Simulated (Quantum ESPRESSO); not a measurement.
# BeCdO2 (invented, CuAu-ordered zincblende type): band edges, effective masses and transport, part 5 of 7

Aim: where do the bands of BeCdO2 (invented, CuAu-ordered zincblende type) have their extrema, how heavy are electrons and holes, and what Seebeck coefficient follows?

Quantum ESPRESSO 7.5; DFT PBE, scalar-relativistic, plane waves, GBRV ultrasoft pseudopotentials.

So far, gap on the ground-state mesh (eV): step 2 (a first look on a coarse mesh) 0.812; step 3 (relaxation) 0.896. The relaxed cell has a = 3.015, c = 4.870 Å (conventional setting).

### Step 6. Bands along a path

The levels are followed along a path through the zone.

A path through the symmetry points, for the eye.

The input, bands.in:

```
 &control
  verbosity = 'high'
    calculation='bands',
    prefix='x',
    outdir='./tmp',
    pseudo_dir='./pseudo',
 /
 &system
  nbnd = 24
    ibrav=0,
    nat=4,
    ntyp=3,
    ecutwfc=45.0,
    ecutrho=270.0,
    occupations='fixed',
 /
 &electrons
  diago_full_acc = .true.
  diago_thr_init = 1.0d-9
    conv_thr=1.0d-12,
    mixing_beta=0.7,
    electron_maxstep=100,
 /
ATOMIC_SPECIES
 Be      9.0122  Be.upf
 Cd    112.4140  Cd.upf
 O      15.9990  O.upf
CELL_PARAMETERS angstrom
     3.014934969    0.000000000    0.000000000
     0.000000000    3.014934969    0.000000000
     0.000000000    0.000000000    4.869757661
ATOMIC_POSITIONS crystal
 Be     0.000000000   0.000000000   0.000000000
 Cd     0.500000000   0.500000000   0.500000000
 O      0.000000000   0.500000000   0.171344357
 O      0.500000000   0.000000000   0.828655643
K_POINTS crystal
 75
   0.000000000  0.000000000  0.000000000 1
   0.000000000  0.062500000  0.000000000 1
   0.000000000  0.125000000  0.000000000 1
   0.000000000  0.187500000  0.000000000 1
   0.000000000  0.250000000  0.000000000 1
   0.000000000  0.312500000  0.000000000 1
   0.000000000  0.375000000  0.000000000 1
   0.000000000  0.437500000  0.000000000 1
      [... 67 more points cut here ...]
```

Run with:

```bash
> OMP_NUM_THREADS=1 mpirun -n 4 pw.x -nk 4 -in bands.in > bands.out
```

The program printed:

```text
[banner, memory and clock lines left out]
Program PWSCF v.7.5

     Atomic positions and unit cell read from directory:
     ./tmp/x.save/

     Message from routine setup:
     using ibrav=0 with symmetry is DISCOURAGED, use correct ibrav instead

     G-vector sticks info

     bravais-lattice index     =            0
     lattice parameter (alat)  =       5.6974  a.u.
     unit-cell volume          =     298.7169 (a.u.)^3
     number of atoms/cell      =            4
     number of atomic types    =            3
     number of electrons       =        28.00
     number of Kohn-Sham states=           24
     kinetic-energy cutoff     =      45.0000  Ry
     charge density cutoff     =     270.0000  Ry
     Exchange-correlation= SLA  PW   PBE  PBE
                           (   1   4   3   4   0   0   0)

     celldm(1)=   5.697401  celldm(2)=   0.000000  celldm(3)=   0.000000
     celldm(4)=   0.000000  celldm(5)=   0.000000  celldm(6)=   0.000000

     crystal axes: (cart. coord. in units of alat)
               a(1) = (   1.000000   0.000000   0.000000 )
               a(2) = (   0.000000   1.000000   0.000000 )
               a(3) = (   0.000000   0.000000   1.615212 )

     reciprocal axes: (cart. coord. in units 2 pi/alat)
               b(1) = (  1.000000  0.000000  0.000000 )
               b(2) = (  0.000000  1.000000  0.000000 )
               b(3) = (  0.000000  0.000000  0.619114 )

     PseudoPot. # 1 for Be read from file:
     ./pseudo/Be.upf
     Pseudo is Ultrasoft, Zval =  4.0
     Using radial grid of  769 points,  6 beta functions with:
                l(1) =   0
                l(2) =   0
                l(3) =   0
                l(4) =   1
                l(5) =   1
                l(6) =   2
     Q(r) pseudized with 10 coefficients,  rinner =    1.000   1.000   1.000
                                                       1.000   1.000

     PseudoPot. # 2 for Cd read from file:
     ./pseudo/Cd.upf
     Pseudo is Ultrasoft + core correction, Zval = 12.0
     Using radial grid of  889 points,  6 beta functions with:
                l(1) =   0
                l(2) =   0
                l(3) =   1
                l(4) =   1
                l(5) =   2
                l(6) =   2
     Q(r) pseudized with  6 coefficients,  rinner =    1.000   1.000   1.000
                                                       1.000   1.000

     PseudoPot. # 3 for O  read from file:
     ./pseudo/O.upf
     Pseudo is Ultrasoft + core correction, Zval =  6.0
     Using radial grid of  737 points,  5 beta functions with:
                l(1) =   0
                l(2) =   0
                l(3) =   1
                l(4) =   1
                l(5) =   2
     Q(r) pseudized with  8 coefficients,  rinner =    0.900   0.900   0.900
                                                       0.900   0.900

     atomic species   valence    mass     pseudopotential
     Be                4.00     9.01220     Be( 1.00)
     Cd               12.00   112.41400     Cd( 1.00)
     O                 6.00    15.99900     O ( 1.00)

      8 Sym. Ops. (no inversion) found

   Cartesian axes

     site n.     atom                  positions (alat units)
         1        Be     tau(   1) = (   0.0000000   0.0000000   0.0000000  )
         2        Cd     tau(   2) = (   0.5000000   0.5000000   0.8076058  )
         3        O      tau(   3) = (   0.0000000   0.5000000   0.2767574  )
         4        O      tau(   4) = (   0.5000000   0.0000000   1.3384541  )

   Crystallographic axes

     site n.     atom                  positions (cryst. coord.)
         1        Be     tau(   1) = (  0.0000000  0.0000000  0.0000000  )
         2        Cd     tau(   2) = (  0.5000000  0.5000000  0.5000000  )
         3        O      tau(   3) = (  0.0000000  0.5000000  0.1713444  )
         4        O      tau(   4) = (  0.5000000  0.0000000  0.8286556  )

     number of k points=    75
                       cart. coord. in units 2pi/alat
        k(    1) = (   0.0000000   0.0000000   0.0000000), wk =   0.0266667
        k(    2) = (   0.0000000   0.0625000   0.0000000), wk =   0.0266667
        k(    3) = (   0.0000000   0.1250000   0.0000000), wk =   0.0266667
        k(    4) = (   0.0000000   0.1875000   0.0000000), wk =   0.0266667
        k(    5) = (   0.0000000   0.2500000   0.0000000), wk =   0.0266667
        k(    6) = (   0.0000000   0.3125000   0.0000000), wk =   0.0266667
        [...]

                       cryst. coord.
        k(    1) = (   0.0000000   0.0000000   0.0000000), wk =   0.0266667
        k(    2) = (   0.0000000   0.0625000   0.0000000), wk =   0.0266667
        k(    3) = (   0.0000000   0.1250000   0.0000000), wk =   0.0266667
        k(    4) = (   0.0000000   0.1875000   0.0000000), wk =   0.0266667
        k(    5) = (   0.0000000   0.2500000   0.0000000), wk =   0.0266667
        k(    6) = (   0.0000000   0.3125000   0.0000000), wk =   0.0266667
        [...]

     Dense  grid:    22337 G-vectors     FFT dimensions: (  30,  30,  50)

     Smooth grid:    12143 G-vectors     FFT dimensions: (  25,  25,  40)

     Dynamical RAM for                 wfc:       0.56 MB

     Dynamical RAM for     wfc (w. buffer):       0.56 MB

     Dynamical RAM for           str. fact:       1.02 MB

     Dynamical RAM for           local pot:       0.00 MB

     Dynamical RAM for          nlocal pot:       1.35 MB

     Dynamical RAM for                qrad:       3.96 MB

     Dynamical RAM for          rho,v,vnew:       2.05 MB

     Dynamical RAM for           G-vectors:       1.37 MB

     Dynamical RAM for          h,s,v(r/c):       0.11 MB

     Dynamical RAM for          <psi|beta>:       0.02 MB

     Dynamical RAM for                 psi:       1.12 MB

     Dynamical RAM for                hpsi:       1.12 MB

     Dynamical RAM for                spsi:       1.12 MB

     Dynamical RAM for      wfcinit/wfcrot:       1.13 MB

     Dynamical RAM for           addusdens:      16.27 MB

     Check: negative core charge=   -0.000002

     The potential is recalculated from file :
     ./tmp/x.save/charge-density

     negative rho (up, down):  2.226E-02 0.000E+00
     Starting wfcs are   22 randomized atomic wfcs +    2 random wfcs

     Band Structure Calculation
     Davidson diagonalization with overlap

     Computing kpt #:     1  of    19 on this pool

     Computing kpt #:     2  of    19 on this pool

     Computing kpt #:     3  of    19 on this pool

     Computing kpt #:     4  of    19 on this pool

     Computing kpt #:     5  of    19 on this pool

     Computing kpt #:     6  of    19 on this pool

     Computing kpt #:     7  of    19 on this pool

     Computing kpt #:     8  of    19 on this pool

     Computing kpt #:     9  of    19 on this pool

     Computing kpt #:    10  of    19 on this pool

     Computing kpt #:    11  of    19 on this pool

     Computing kpt #:    12  of    19 on this pool

     Computing kpt #:    13  of    19 on this pool

     Computing kpt #:    14  of    19 on this pool

     Computing kpt #:    15  of    19 on this pool

     Computing kpt #:    16  of    19 on this pool

     Computing kpt #:    17  of    19 on this pool

     Computing kpt #:    18  of    19 on this pool

     Computing kpt #:    19  of    19 on this pool

     ethr =  1.00E-09,  avg # of iterations = 34.5

     End of band structure calculation

          k = 0.0000 0.0000 0.0000 (  1515 PWs)   bands (ev):

   -90.0510 -10.1648  -8.8170  -0.1030   0.2920   0.8496   0.8496   1.2100
     2.9968   4.8440   4.8440   6.0947   7.7038   7.7038   8.5999  14.0906
    18.6485  20.8884  21.0277  21.2172  21.2172  23.1493  23.1493  25.9635

          k = 0.0000 0.0625 0.0000 (  1515 PWs)   bands (ev):

   -90.0510 -10.1433  -8.8185  -0.0823   0.3144   0.8329   0.8533   1.1918
     3.0223   4.6832   4.8689   6.1809   7.4520   7.6957   8.8576  14.1399
    18.6765  20.3174  20.9194  21.2978  21.6370  23.0892  23.1565  26.1147

          k = 0.0000 0.1250 0.0000 (  1522 PWs)   bands (ev):

   -90.0509 -10.0802  -8.8245  -0.0379   0.3904   0.7863   0.8636   1.1407
     3.1020   4.3420   4.9402   6.2309   7.0890   7.6714   9.3167  14.2785
    18.6425  19.4719  20.9264  21.5202  21.8647  22.9359  23.2727  26.4919

          k = 0.0000 0.1875 0.0000 (  1524 PWs)   bands (ev):

   -90.0509  -9.9798  -8.8388  -0.0028   0.5120   0.7329   0.8791   1.0663
     3.2460   3.9886   5.0494   5.9420   6.9532   7.6316   9.8068  14.4734
    17.9682  19.2492  20.8808  21.7861  21.8888  22.8074  23.5792  26.7119

     [... levels at further points cut ...]
          k = 0.5000 0.5000 0.3096 (  1528 PWs)   bands (ev):

   -90.0506  -8.9533  -8.9533  -0.0853   0.8078   0.8078   0.9374   1.4908
     3.1188   4.3158   4.8890   5.0794   5.0794   6.1315  14.6430  14.6430
    16.4687  17.7468  18.3516  18.3516  22.6518  23.0826  23.6997  24.0434

     XML data file, pseudopotentials, collected wavefunctions
```

It took 7.6 s on 4 MPI ranks of Arm Neoverse V2, shared host; peak memory 0.09 GiB.

The electronic bands at the labelled points (eV, zero at the Fermi or highest occupied level of the dense run; v1 is the highest filled band, c1 the lowest empty one):

| point | v4 | v3 | v2 | v1 | c1 | c2 |
| --- | --- | --- | --- | --- | --- | --- |
| Γ | -2.86 | -1.61 | 0.00 | 0.00 | 0.90 | 6.39 |
| X | -2.45 | -2.24 | -2.13 | -0.31 | 4.63 | 5.20 |
| M | -2.96 | -1.98 | -1.98 | -1.53 | 5.13 | 5.13 |
| Γ | -2.86 | -1.61 | 0.00 | 0.00 | 0.90 | 6.39 |
| Z | -2.42 | -2.42 | -0.44 | -0.44 | 3.09 | 5.80 |
| R | -2.15 | -1.12 | -1.08 | -0.24 | 4.31 | 4.58 |
| A | -2.81 | -2.62 | -2.62 | -1.57 | 6.94 | 6.94 |
| Z | -2.42 | -2.42 | -0.44 | -0.44 | 3.09 | 5.80 |
| jump to X | -2.45 | -2.24 | -2.13 | -0.31 | 4.63 | 5.20 |
| R | -2.15 | -1.12 | -1.08 | -0.24 | 4.31 | 4.58 |
| jump to M | -2.96 | -1.98 | -1.98 | -1.53 | 5.13 | 5.13 |
| A | -2.81 | -2.62 | -2.62 | -1.57 | 6.94 | 6.94 |

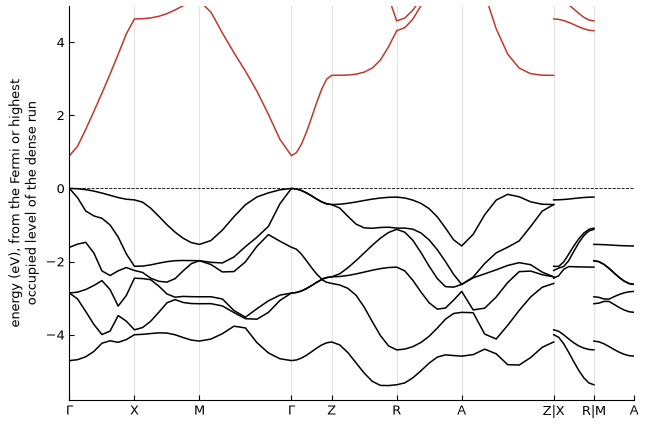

Electronic bands along the path; lines of filled and empty bands in two colours.

On this path the gap is direct, 0.90 eV, with the valence top at Γ and the conduction bottom at Γ.

### Step 7. Locating the extrema

An extremum need not lie on a mesh point. Small steps around each candidate give slope and curvature, and a Newton step moves towards the true extremum.

Changes to bands.in since step 6:

```diff
@@ -37,11 +37,21 @@
 K_POINTS crystal
- 75
-   0.000000000  0.000000000  0.000000000 1
-   0.000000000  0.062500000  0.000000000 1
-   0.000000000  0.125000000  0.000000000 1
-   0.000000000  0.187500000  0.000000000 1
-   0.000000000  0.250000000  0.000000000 1
-   0.000000000  0.312500000  0.000000000 1
-   0.000000000  0.375000000  0.000000000 1
-   0.000000000  0.437500000  0.000000000 1
-      [... 67 more points cut here ...]
+ 19
+   0.222222222  0.277777778 -0.500000000 1
+   0.250000000  0.277777778 -0.500000000 1
+   0.222222222  0.305555556 -0.500000000 1
+   0.222222222  0.277777778 -0.455133014 1
+   0.241864077  0.297419633 -0.500000000 1
+   0.241864077  0.258135923 -0.500000000 1
+   0.241864077  0.277777778 -0.468274250 1
+   0.241864077  0.277777778 -0.531725750 1
+   0.222222222  0.297419633 -0.468274250 1
+   0.222222222  0.297419633 -0.531725750 1
+   0.194444444  0.277777778 -0.500000000 1
+   0.222222222  0.250000000 -0.500000000 1
+   0.222222222  0.277777778 -0.544866986 1
+   0.202580367  0.258135923 -0.500000000 1
+   0.202580367  0.297419633 -0.500000000 1
+   0.202580367  0.277777778 -0.531725750 1
+   0.202580367  0.277777778 -0.468274250 1
+   0.222222222  0.258135923 -0.531725750 1
+   0.222222222  0.258135923 -0.468274250 1
```

The program printed:

```text
[banner, memory and clock lines left out]
Program PWSCF v.7.5

     Atomic positions and unit cell read from directory:
     ./tmp/x.save/

     Message from routine setup:
     using ibrav=0 with symmetry is DISCOURAGED, use correct ibrav instead

     G-vector sticks info

     bravais-lattice index     =            0
     lattice parameter (alat)  =       5.6974  a.u.
     unit-cell volume          =     298.7169 (a.u.)^3
     number of atoms/cell      =            4
     number of atomic types    =            3
     number of electrons       =        28.00
     number of Kohn-Sham states=           24
     kinetic-energy cutoff     =      45.0000  Ry
     charge density cutoff     =     270.0000  Ry
     Exchange-correlation= SLA  PW   PBE  PBE
                           (   1   4   3   4   0   0   0)

     celldm(1)=   5.697401  celldm(2)=   0.000000  celldm(3)=   0.000000
     celldm(4)=   0.000000  celldm(5)=   0.000000  celldm(6)=   0.000000

     crystal axes: (cart. coord. in units of alat)
               a(1) = (   1.000000   0.000000   0.000000 )
               a(2) = (   0.000000   1.000000   0.000000 )
               a(3) = (   0.000000   0.000000   1.615212 )

     reciprocal axes: (cart. coord. in units 2 pi/alat)
               b(1) = (  1.000000  0.000000  0.000000 )
               b(2) = (  0.000000  1.000000  0.000000 )
               b(3) = (  0.000000  0.000000  0.619114 )

     PseudoPot. # 1 for Be read from file:
     ./pseudo/Be.upf
     Pseudo is Ultrasoft, Zval =  4.0
     Using radial grid of  769 points,  6 beta functions with:
                l(1) =   0
                l(2) =   0
                l(3) =   0
                l(4) =   1
                l(5) =   1
                l(6) =   2
     Q(r) pseudized with 10 coefficients,  rinner =    1.000   1.000   1.000
                                                       1.000   1.000

     PseudoPot. # 2 for Cd read from file:
     ./pseudo/Cd.upf
     Pseudo is Ultrasoft + core correction, Zval = 12.0
     Using radial grid of  889 points,  6 beta functions with:
                l(1) =   0
                l(2) =   0
                l(3) =   1
                l(4) =   1
                l(5) =   2
                l(6) =   2
     Q(r) pseudized with  6 coefficients,  rinner =    1.000   1.000   1.000
                                                       1.000   1.000

     PseudoPot. # 3 for O  read from file:
     ./pseudo/O.upf
     Pseudo is Ultrasoft + core correction, Zval =  6.0
     Using radial grid of  737 points,  5 beta functions with:
                l(1) =   0
                l(2) =   0
                l(3) =   1
                l(4) =   1
                l(5) =   2
     Q(r) pseudized with  8 coefficients,  rinner =    0.900   0.900   0.900
                                                       0.900   0.900

     atomic species   valence    mass     pseudopotential
     Be                4.00     9.01220     Be( 1.00)
     Cd               12.00   112.41400     Cd( 1.00)
     O                 6.00    15.99900     O ( 1.00)

      8 Sym. Ops. (no inversion) found

   Cartesian axes

     site n.     atom                  positions (alat units)
         1        Be     tau(   1) = (   0.0000000   0.0000000   0.0000000  )
         2        Cd     tau(   2) = (   0.5000000   0.5000000   0.8076058  )
         3        O      tau(   3) = (   0.0000000   0.5000000   0.2767574  )
         4        O      tau(   4) = (   0.5000000   0.0000000   1.3384541  )

   Crystallographic axes

     site n.     atom                  positions (cryst. coord.)
         1        Be     tau(   1) = (  0.0000000  0.0000000  0.0000000  )
         2        Cd     tau(   2) = (  0.5000000  0.5000000  0.5000000  )
         3        O      tau(   3) = (  0.0000000  0.5000000  0.1713444  )
         4        O      tau(   4) = (  0.5000000  0.0000000  0.8286556  )

     number of k points=    19
                       cart. coord. in units 2pi/alat
        k(    1) = (   0.2222222   0.2777778  -0.3095570), wk =   0.1052632
        k(    2) = (   0.2500000   0.2777778  -0.3095570), wk =   0.1052632
        k(    3) = (   0.2222222   0.3055556  -0.3095570), wk =   0.1052632
        k(    4) = (   0.2222222   0.2777778  -0.2817792), wk =   0.1052632
        k(    5) = (   0.2418641   0.2974196  -0.3095570), wk =   0.1052632
        k(    6) = (   0.2418641   0.2581359  -0.3095570), wk =   0.1052632
        [...]

                       cryst. coord.
        k(    1) = (   0.2222222   0.2777778  -0.5000000), wk =   0.1052632
        k(    2) = (   0.2500000   0.2777778  -0.5000000), wk =   0.1052632
        k(    3) = (   0.2222222   0.3055556  -0.5000000), wk =   0.1052632
        k(    4) = (   0.2222222   0.2777778  -0.4551330), wk =   0.1052632
        k(    5) = (   0.2418641   0.2974196  -0.5000000), wk =   0.1052632
        k(    6) = (   0.2418641   0.2581359  -0.5000000), wk =   0.1052632
        [...]

     Dense  grid:    22337 G-vectors     FFT dimensions: (  30,  30,  50)

     Smooth grid:    12143 G-vectors     FFT dimensions: (  25,  25,  40)

     Dynamical RAM for                 wfc:       0.56 MB

     Dynamical RAM for     wfc (w. buffer):       0.56 MB

     Dynamical RAM for           str. fact:       1.02 MB

     Dynamical RAM for           local pot:       0.00 MB

     Dynamical RAM for          nlocal pot:       1.35 MB

     Dynamical RAM for                qrad:       3.96 MB

     Dynamical RAM for          rho,v,vnew:       2.05 MB

     Dynamical RAM for           G-vectors:       1.37 MB

     Dynamical RAM for          h,s,v(r/c):       0.11 MB

     Dynamical RAM for          <psi|beta>:       0.02 MB

     Dynamical RAM for                 psi:       1.12 MB

     Dynamical RAM for                hpsi:       1.12 MB

     Dynamical RAM for                spsi:       1.12 MB

     Dynamical RAM for      wfcinit/wfcrot:       1.13 MB

     Dynamical RAM for           addusdens:      16.27 MB

     Check: negative core charge=   -0.000002

     The potential is recalculated from file :
     ./tmp/x.save/charge-density

     negative rho (up, down):  2.226E-02 0.000E+00
     Starting wfcs are   22 randomized atomic wfcs +    2 random wfcs

     Band Structure Calculation
     Davidson diagonalization with overlap

     Computing kpt #:     1  of     5 on this pool

     Computing kpt #:     2  of     5 on this pool

     Computing kpt #:     3  of     5 on this pool

     Computing kpt #:     4  of     5 on this pool

     Computing kpt #:     5  of     5 on this pool

     ethr =  1.00E-09,  avg # of iterations = 46.4

     End of band structure calculation

          k = 0.2222 0.2778-0.3096 (  1526 PWs)   bands (ev):

   -90.0508  -9.4883  -8.9595   0.3989   0.5596   0.6277   0.7044   1.0645
     2.8494   3.9755   5.0695   5.6909   6.1071   7.5370  11.3782  15.5235
    17.1275  18.4604  18.7688  20.3263  21.9434  22.4084  25.5084  25.7927

          k = 0.2500 0.2778-0.3096 (  1526 PWs)   bands (ev):

   -90.0508  -9.4470  -8.9536   0.4845   0.5086   0.6383   0.6936   1.0762
     2.9167   3.8780   5.0260   5.5960   6.0735   7.5284  11.5034  15.5069
    17.3606  18.2972  18.6571  20.2424  21.9579  22.3906  25.4319  25.5972

          k = 0.2222 0.3056-0.3096 (  1528 PWs)   bands (ev):

   -90.0508  -9.4387  -8.9617   0.4491   0.5186   0.6296   0.7267   1.0826
     2.8450   3.9043   4.9477   5.7410   6.0991   7.5180  11.5077  15.3758
    16.9366  18.6418  18.9373  20.1884  22.0014  22.4013  25.4436  25.6113

          k = 0.2222 0.2778-0.2818 (  1527 PWs)   bands (ev):

   -90.0508  -9.4903  -8.9575   0.3958   0.5598   0.6216   0.7126   1.0636
     2.8555   3.9841   5.0725   5.6748   6.1093   7.5332  11.3688  15.5150
    17.1358  18.4429  18.8205  20.3261  21.9429  22.4097  25.4729  25.6381

     [... levels at further points cut ...]
          k = 0.2222 0.2581-0.2899 (  1526 PWs)   bands (ev):

   -90.0508  -9.5233  -8.9589   0.3555   0.5893   0.6253   0.6970   1.0500
     2.8534   4.0345   5.1603   5.6519   6.1199   7.5407  11.2924  15.5553
    17.3180  18.2938  18.7023  20.4597  21.8845  22.4331  25.5341  25.8722

     XML data file, pseudopotentials, collected wavefunctions
```

Elapsed: 3 s, on 4 MPI ranks; peak memory 0.09 GiB; 12 s of CPU time.

(Part 5 of 7 ends here.)

[Launcher and loader lines and one remark on files are left out of these logs.]

[Logs are printed without paths, hosts, clocks, repeated set-up lines and the standing remarks that a program may print on its own settings, such as how far it seeks lower states.]

[Hosts, paths, dates, database ids (printed as entryN), source tags and the programs' standing remarks are cut or masked in the printed files.]
